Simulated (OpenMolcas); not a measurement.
Single-point calculation of C3H3F3

System: C3H3F3, SMILES C=CC(F)(F)F.
Method: CASSCF/6-31G* (OpenMolcas 26.06).

The geometry comes from this level: GFN2-xTB.

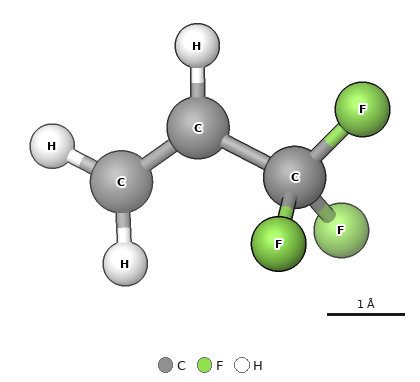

*The input geometry (ball-and-stick view, seen at a tilt).*

## Input
```
>>> EXPORT MOLCAS_PRINT=2
&GATEWAY
Coord=coord.xyz
Basis=6-31G*
Group=NoSym
RICD
&SEWARD
&RASSCF
FileOrb=$CurrDir/step1.ScfOrb
Spin=1
Nactel=6 0 0
Inactive=21
Ras2=6
OrbListing=Nothing
```

## File coord.xyz
```
9

C      0.076840    -1.344680     0.383060
C     -0.412050    -0.120740     0.445890
C      0.107180     0.975700    -0.437910
F     -0.051790     0.702480    -1.745700
F     -0.512620     2.141820    -0.213050
F      1.422110     1.199780    -0.263740
H      0.866990    -1.602380    -0.303250
H     -0.295870    -2.130040     1.016520
H     -1.200780     0.178060     1.118170
```

Run on 1 thread of Intel Xeon @ 2.50GHz (Skylake/Cascade Lake), 64 GiB of memory available, shared host.

Launched with:
```bash
export MOLCAS_MEM=1860
pymolcas step2.input > step2.log
```

## The program's output
```
--- Start Module: gateway ---

                                              &GATEWAY

                       available to each process: 1.9 GB of memory, 1 thread

++    Symmetry information:
      ---------------------

                    Character Table for C1

                             E
                    a        1  x, y, xy, Rz, z, xz, Ry, yz, Rx, I
--

++    Basis set information:
      ----------------------

      Basis set label: C.6-31G**....

      Electronic valence basis set:
      ------------------
      Associated Effective Charge   6.000000 au
      Associated Actual Charge      6.000000 au
      Nuclear Model: Point charge

      Shell  nPrim  nBasis  Cartesian Spherical Contaminant
         s      10       3        X
         p       4       2        X
         d       1       1        X

      Basis set label: F.6-31G**....

      Electronic valence basis set:
      ------------------
      Associated Effective Charge   9.000000 au
      Associated Actual Charge      9.000000 au
      Nuclear Model: Point charge

      Shell  nPrim  nBasis  Cartesian Spherical Contaminant
         s      10       3        X
         p       4       2        X
         d       1       1        X

      Basis set label: H.6-31G....

      Electronic valence basis set:
      ------------------
      Associated Effective Charge   1.000000 au
      Associated Actual Charge      1.000000 au
      Nuclear Model: Point charge

      Shell  nPrim  nBasis  Cartesian Spherical Contaminant
         s       4       2        X
--

++    Molecular structure info:
      -------------------------

                    ************************************************
                    **** Cartesian Coordinates / bohr, angstrom ****
                    ************************************************

     Center  Label                x              y              z                     x              y              z
        1      C1               0.145207      -2.541077       0.723878              0.076840      -1.344680       0.383060
        2      C2              -0.778662      -0.228166       0.842610             -0.412050      -0.120740       0.445890
        3      C3               0.202541       1.843806      -0.827530              0.107180       0.975700      -0.437910
        4      F4              -0.097869       1.327495      -3.298895             -0.051790       0.702480      -1.745700
        5      F5              -0.968711       4.047453      -0.402606             -0.512620       2.141820      -0.213050
        6      F6               2.687398       2.267256      -0.498396              1.422110       1.199780      -0.263740
        7      H7               1.638374      -3.028059      -0.573059              0.866990      -1.602380      -0.303250
        8      H8              -0.559113      -4.025192       1.920944             -0.295870      -2.130040       1.016520
        9      H9              -2.269145       0.336485       2.113035             -1.200780       0.178060       1.118170

                    ***************************************
                    *    InterNuclear Distances / bohr    *
                    ***************************************

               1 C1            2 C2            3 C3            4 F4            5 F5            6 F6
    1 C1       0.000000
    2 C2       2.493429        0.000000
    3 C3       4.651597        2.836405        0.000000
    4 F4       5.586380        4.476117        2.542532        0.000000
    5 F5       6.776320        4.457308        2.531492        4.067558        0.000000
    6 F6       5.574653        4.476494        2.542077        4.060007        4.067606        0.000000
    7 H7       2.036848        3.960503        5.085415        5.423612        7.542468        5.398739
    8 H8       2.032641        3.953279        6.525287        7.490709        8.410366        7.482509
    9 H9       4.004898        2.038223        4.126521        5.914857        4.668069        5.925772

               7 H7            8 H8            9 H9
    7 H7       0.000000
    8 H8       3.470343        0.000000
    9 H9       5.814118        4.688852        0.000000

                    *******************************************
                    *    InterNuclear Distances / angstrom    *
                    *******************************************

               1 C1            2 C2            3 C3            4 F4            5 F5            6 F6
    1 C1       0.000000
    2 C2       1.319466        0.000000
    3 C3       2.461519        1.500961        0.000000
    4 F4       2.956185        2.368659        1.345450        0.000000
    5 F5       3.585874        2.358706        1.339608        2.152459        0.000000
    6 F6       2.949979        2.368859        1.345209        2.148463        2.152484        0.000000
    7 H7       1.077853        2.095808        2.691085        2.870052        3.991302        2.856890
    8 H8       1.075628        2.091985        3.453033        3.963913        4.450574        3.959573
    9 H9       2.119301        1.078581        2.183661        3.130007        2.470236        3.135784

               7 H7            8 H8            9 H9
    7 H7       0.000000
    8 H8       1.836426        0.000000
    9 H9       3.076699        2.481234        0.000000

                    **************************************
                    *    Valence Bond Angles / degree    *
                    **************************************
                          Atom centers                 Phi
                      2 C2       1 C1       7 H7       121.58
                      2 C2       1 C1       8 H8       121.39
                      7 H7       1 C1       8 H8       117.03
                      1 C1       2 C2       3 C3       121.43
                      1 C1       2 C2       9 H9       123.89
                      3 C3       2 C2       9 H9       114.68
                      2 C2       3 C3       4 F4       112.53
                      2 C2       3 C3       5 F5       112.15
                      2 C2       3 C3       6 F6       112.56
                      4 F4       3 C3       5 F5       106.57
                      4 F4       3 C3       6 F6       105.97
                      5 F5       3 C3       6 F6       106.59

           ***************************************************************
           *              Valence Dihedral Angles / degree               *
           ***************************************************************
                    Atom centers                       Phi1     Phi2     Theta
           7 H7       1 C1       2 C2       9 H9        121.58   123.89  -179.94
           8 H8       1 C1       2 C2       9 H9        121.39   123.89    -0.00
           3 C3       2 C2       1 C1       7 H7        121.43   121.58     0.08
           3 C3       2 C2       1 C1       8 H8        121.43   121.39  -179.98
           1 C1       2 C2       3 C3       4 F4        121.43   112.53    60.29
           1 C1       2 C2       3 C3       5 F5        121.43   112.15  -179.56
           1 C1       2 C2       3 C3       6 F6        121.43   112.56   -59.37
           4 F4       3 C3       2 C2       9 H9        112.53   114.68  -119.69
           5 F5       3 C3       2 C2       9 H9        112.15   114.68     0.46
           6 F6       3 C3       2 C2       9 H9        112.56   114.68   120.65
--

            Nuclear Potential Energy            252.58497020 au

--- Stop Module: gateway /rc=_RC_ALL_IS_WELL_ ---

--- Start Module: seward ---

                                              &SEWARD

                       available to each process: 1.9 GB of memory, 1 thread

               SEWARD will generate:
                  Multipole Moment integrals up to order  2
                  Kinetic Energy integrals
                  Nuclear Attraction integrals (point charge)
                  One-Electron Hamiltonian integrals
                  Velocity integrals
                  Orbital angular momentum around (  0.2544   1.3259  -0.7023 )
                  Velocity quadrupole around (  0.2544   1.3259  -0.7023 )
                  RI decomposed two-electron repulsion integrals stored Cholesky style
                   - acCD auxiliary basis
                   - CD Threshold:   1.00E-04

                   Integrals are discarded if absolute value <: 1.00E-14
                   Integral cutoff threshold is set to       <: 1.00E-16

            Nuclear Potential Energy            252.58497020 au

      Basis set specifications :
      Symmetry species         a
      Basis functions           96

--- Stop Module: seward /rc=_RC_ALL_IS_WELL_ ---
--- Module seward spent 1 second ---

--- Start Module: rasscf ---

                                              &RASSCF

                       available to each process: 1.9 GB of memory, 1 thread

      Header of the ONEINT file:
      --------------------------

      OrdInt status: non-squared

      Cartesian coordinates in angstrom:
      -----------------------------------------------------
      No.  Label        X            Y            Z
      -----------------------------------------------------
       1   C1         0.07684000  -1.34468000   0.38306000
       2   C2        -0.41205000  -0.12074000   0.44589000
       3   C3         0.10718000   0.97570000  -0.43791000
       4   F4        -0.05179000   0.70248000  -1.74570000
       5   F5        -0.51262000   2.14182000  -0.21305000
       6   F6         1.42211000   1.19978000  -0.26374000
       7   H7         0.86699000  -1.60238000  -0.30325000
       8   H8        -0.29587000  -2.13004000   1.01652000
       9   H9        -1.20078000   0.17806000   1.11817000
      -----------------------------------------------------
      Nuclear repulsion energy =  252.58497020

++    Wave function specifications:
      -----------------------------

      Number of closed shell electrons          42
      Number of electrons in active shells       6
      Max number of holes in RAS1 space          0
      Max nr of electrons in RAS3 space          0
      Number of inactive orbitals               21
      Number of active orbitals                  6
      Number of secondary orbitals              69
      Spin quantum number                      0.0
      State symmetry                             1
--

++    Orbital specifications:
      -----------------------

      Symmetry species                           1
                                                 a
      Frozen orbitals                            0
      Inactive orbitals                         21
      Active orbitals                            6
      RAS1 orbitals                              0
      RAS2 orbitals                              6
      RAS3 orbitals                              0
      Secondary orbitals                        69
      Deleted orbitals                           0
      Number of basis functions                 96
--

++    CI expansion specifications:
      ----------------------------

      Number of CSFs                           175
      Number of spin combinations              210
      Number of determinants                   400
      Number of root(s) required                 1
      Root chosen for geometry opt.              1
      CI root used                               1

      highest root included in the CI            1
      max. size of the explicit Hamiltonian    175
--

++    Optimization specifications:
      ----------------------------

      RASSCF algorithm: LK RI/DF
      Maximum number of macro iterations       200
      Maximum number of SX iterations          100
      Threshold for RASSCF energy            1.000E-08
      Threshold for max MO rotation          1.000E-01
      Threshold for max BLB element          1.000E-04
      Level shift parameter                  5.000E-01
      Make Quasi-Newton update
--

      The MO-coefficients are taken from the file:
      step1.ScfOrb
      Title: SCF orbitals

      Total molecular charge    0.00

      ************************************************************************************************************************
      *                                            Wave function control section                                             *
      ************************************************************************************************************************

                                         RASSCF iterations: Energy and convergence statistics
                                         ----------------------------------------------------

          iter iter root      energy       change     param      element    value   shift minimum  type update hh:mm:ss
 Nr of preliminary CI iterations:   1
        1   1   16    1  -413.67088247    0.00E+00   3.65E-01*  25  40 1 -2.05E-02*  0.00   0.00    SX    NO    0:00:00
        2   1   15    1  -413.68967838   -1.88E-02*  2.92E-01*  24  36 1 -1.22E-02*  0.00   0.00    SX    NO    0:00:00
        3   1   10    1  -413.70008711   -1.04E-02*  1.34E-01*  24  36 1 -6.15E-03*  0.00   0.00    SX    NO    0:00:00
        4   1   10    1  -413.70319976   -3.11E-03* -9.04E-02   24  36 1 -2.70E-03*  0.00   0.00    SX    NO    0:00:00
        5   1   11    1  -413.70494272   -1.74E-03* -1.96E-01*  15  23 1 -1.66E-03*  0.00   2.50    QN   YES    0:00:00
        6   1   11    1  -413.70736366   -2.42E-03* -6.02E-02   12  26 1 -3.06E-03*  0.00   1.06    QN   YES    0:00:00
        7   1   12    1  -413.70634998    1.01E-03* -2.01E-01*  18  23 1 -2.48E-03*  0.00  -0.50    QN   YES    0:00:00
        8   1   10    1  -413.70854544   -2.20E-03* -5.85E-02   11  26 1  4.56E-03*  0.00   0.97    QN   YES    0:00:00
        9   1   10    1  -413.70963773   -1.09E-03*  9.01E-02   23  42 1  4.66E-03*  0.00   1.92    SX   YES    0:00:00
       10   1   10    1  -413.71294119   -3.30E-03*  1.50E-01*  23  42 1  4.66E-03*  0.00   2.26    QN   YES    0:00:00
       11   1   10    1  -413.71576435   -2.82E-03*  4.22E-02   23  43 1 -1.90E-03*  0.00   0.96    QN   YES    0:00:00
       12   1    9    1  -413.71605496   -2.91E-04*  1.75E-02   26  41 1  1.50E-03*  0.00   1.19    QN   YES    0:00:00
       13   1    9    1  -413.71625605   -2.01E-04*  2.32E-02   26  41 1  1.18E-03*  0.00   2.50    LS   YES    0:00:00
       14   1    9    1  -413.71640447   -1.48E-04*  2.22E-02   23  42 1  1.11E-03*  0.00   1.56    QN   YES    0:00:00
       15   1    9    1  -413.71653244   -1.28E-04* -1.21E-02   23  42 1  7.67E-04*  0.00   1.58    QN   YES    0:00:00
       16   1    9    1  -413.71658823   -5.58E-05*  8.19E-03   23  42 1  3.74E-04*  0.00   1.48    QN   YES    0:00:00
       17   1    9    1  -413.71661332   -2.51E-05* -6.91E-03   23  44 1 -3.54E-04*  0.00   1.72    QN   YES    0:00:00
       18   1    8    1  -413.71662837   -1.50E-05*  3.68E-03   23  44 1 -2.13E-04*  0.00   1.46    QN   YES    0:00:00
       19   1    8    1  -413.71663304   -4.67E-06* -1.64E-03   23  42 1 -1.28E-04*  0.00   1.39    QN   YES    0:00:00
       20   1    7    1  -413.71663414   -1.10E-06* -7.95E-04   23  42 1 -4.66E-05   0.00   1.34    QN   YES    0:00:00
       21   1    7    1  -413.71663442   -2.76E-07* -6.28E-04   23  44 1  3.50E-05   0.00   1.36    QN   YES    0:00:00
       22   1    6    1  -413.71663450   -8.84E-08* -3.89E-04   23  45 1  1.52E-05   0.00   1.26    QN   YES    0:00:00
       23   1    6    1  -413.71663453   -2.38E-08* -1.05E-04   23  42 1  9.45E-06   0.00   1.20    QN   YES    0:00:00
       24   1    5    1  -413.71663453   -5.20E-09  -5.80E-05   23  44 1 -4.11E-06   0.00   1.25    QN   YES    0:00:00
      Convergence after 24 iterations
       25   1    5    1  -413.71663453   -9.01E-10  -5.80E-05   23  44 1 -1.63E-06   0.00   1.25    QN   YES    0:00:00

      ************************************************************************************************************************
                                                      Wave function printout:
                       occupation of active orbitals, and spin coupling of open shells (u,d: Spin up or down)
      ************************************************************************************************************************

      Note: transformation to natural orbitals
      has been made, which may change the order of the CSFs.

      printout of CI-coefficients larger than  0.05 for root  1
      energy=    -413.716635
      conf/sym  111111     Coeff  Weight
             1  222000  -0.96954 0.94000
            11  220200   0.19973 0.03989
            39  ud20ud  -0.07993 0.00639

      Natural orbitals and occupation numbers for root  1
      sym 1:   1.982376   1.981247   1.914711   0.085955   0.017573   0.018137

      ************************************************************************************************************************
      *                                                    Final results                                                     *
      ************************************************************************************************************************

++    Final optimization conditions:
      ------------------------------

      Average CI energy                            -413.71663453
      RASSCF energy for state  1                   -413.71663453
      Super-CI energy                                -0.00000000
      RASSCF energy change                           -0.00000000
      Max change in MO coefficients              -1.854E-04
      Max non-diagonal density matrix element    -5.801E-05
      Maximum BLB matrix element                 -1.631E-06
      (orbital pair  23,  44 in symmetry   1)
      Norm of electronic gradient            7.618E-06
--

      Final state energy(ies):
      ------------------------

::    RASSCF root number  1 Total energy:   -413.71663453
      Von Neumann Entropy (Root   1) =  0.40299

      Mulliken population analysis for root number:  1
      -----------------------------------------------

++    Molecular charges:
      ------------------

      Mulliken charges per centre
      ---------------------------

                C1      C2      C3      F4      F5      F6      H7      H8      H9
      Total    6.3302  6.2419  4.8899  9.3730  9.3793  9.3729  0.8158  0.7988  0.7981

      N-E     -0.3302 -0.2419  1.1101 -0.3730 -0.3793 -0.3729  0.1842  0.2012  0.2019

      Total electronic charge=   48.000000

      Total            charge=   -0.000000
--

      Expectation values of various properties for root number:  1
      -----------------------------------------------------------

++    Molecular properties:
      ---------------------

      Charge (e):
                      =   -0.0000
      Dipole Moment (debye):
      Origin of the operator (angstrom)=    0.1346    0.7017   -0.3717
                   X= -7.2423E-01               Y= -2.1380E+00               Z=  1.4440E+00           Total=  2.6797E+00
      Quadrupole Moment (debye*angstrom):
      Origin of the operator (angstrom)=    0.1346    0.7017   -0.3717
                  XX= -3.2965E+01              XY= -1.2729E-01              XZ= -1.8462E+00              YY= -3.0095E+01
                  YZ= -1.5108E+00              ZZ= -3.2565E+01
      In traceless form (debye*angstrom)
                  XX= -1.6343E+00              XY= -1.9094E-01              XZ= -2.7693E+00              YY=  2.6699E+00
                  YZ= -2.2662E+00              ZZ= -1.0355E+00
--

      Average orbitals are written to the RASORB file
      Natural orbitals for root   1 are written to the RASORB.1 file
      Spin density orbitals for root   1 are written to the SPDORB.1 file

--- Stop Module: rasscf /rc=_RC_ALL_IS_WELL_ ---
--- Module rasscf spent 8 seconds ---

.##################.
.# Happy landing! #.
.##################.

    Timing: Wall=9.96 User=9.28 System=0.54
```

## Results in brief

```tsv
quantity	value
outcome	converged
total energy	−413.716635 hartree
CASSCF energy	−413.716635 hartree
basis functions	96
wall time	11 s
peak memory	0.081 GiB
```

## Notes

Also noted for this run: an active orbital turned away from the chosen space.
